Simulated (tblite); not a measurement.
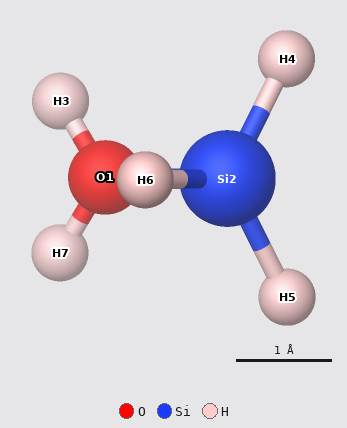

Figure 1. The input geometry (ball-and-stick view, seen at an oblique angle; atoms are numbered from 1 in the order of the input). Bond lengths as drawn: H–O 0.97 Å, H–Si 1.45 to 1.46 Å and O–Si 1.89 Å.

Frequency calculation, with input and output: SiH$_{5}$O (charge +1)

SiH$_{5}$O, charge +1, SMILES [OH2+][SiH3], computed with GFN2-xTB harmonic vibrations, gas phase (tblite 0.8.0).

Input file:
```
{"job": {"kind": "ir", "xc": "GFN2-xTB", "basis": "xTB"}, "charge": 1, "multiplicity": 1}
O      1.102187    -0.253596    -0.427361
Si    -0.688142     0.147985     0.044583
H      1.857230    -0.040940     0.144034
H     -0.554103    -0.224289     1.443035
H     -1.293274    -0.788517    -0.887544
H     -0.742866     1.565863    -0.279741
H      1.392568    -0.392184    -1.343000
```

The first line tells a small driver script what to run in tblite; the rest is the geometry in Å.

Machine: 1 CPU thread, shared host.

Run as:
```bash
OMP_NUM_THREADS=1 python <driver script> task.json out
```

The program's output:
```
mode    cm-1     km/mol
  1     137.4      6.41
  2     326.0    340.18
  3     362.9    105.87
  4     493.6      0.37
  5     502.4     30.17
  6     608.1     69.44
  7     700.7    213.80
  8     722.2    217.68
  9     783.6    101.60
 10    1402.9    166.50
 11    2360.6     89.17
 12    2374.8     86.20
 13    2385.5    162.04
 14    3395.8    170.64
 15    3423.5     91.09
ZPE 119.506  H(298)-E 135.502  G(298)-E 52.278 kJ/mol  S 279.13 J/(mol K)
```

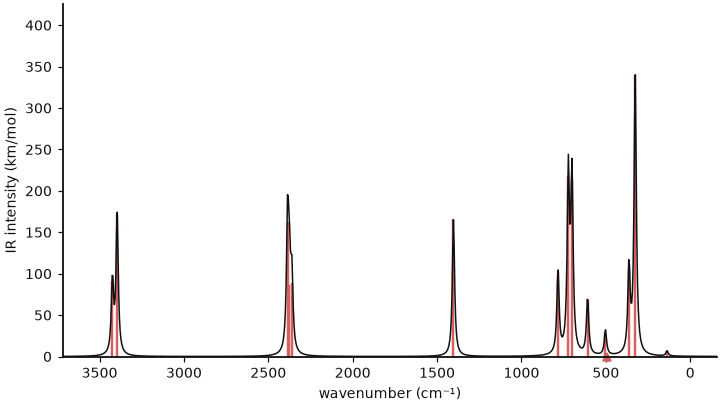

Figure 2. Harmonic infrared spectrum, unscaled: sticks (degenerate modes added up, dark ones marked on the axis) with a Lorentzian envelope of 16 cm⁻¹ full width, scaled to the tallest stick. 15 modes from 137 to 3424 cm⁻¹, none imaginary. The strongest line is at 326 cm⁻¹ (340 km/mol). All modes, in cm⁻¹ (km/mol): 137 (6.4), 326 (340), 363 (106), 494 (0.4), 502 (30), 608 (69), 701 (214), 722 (218), 784 (102), 1403 (166), 2361 (89), 2375 (86), 2386 (162), 3396 (171), 3424 (91).

Key numbers:

```tsv
quantity	value
outcome	converged
total energy	−215.5903 eV
zero-point energy	28.5630 kcal/mol
peak memory	0.43 GiB
```

The GFN2-xTB harmonic vibrations run behind this (7 atoms in its input) needed 0.08 s of wall time on one thread of Arm Neoverse V2. The machine was shared with other jobs, which can slow a run.
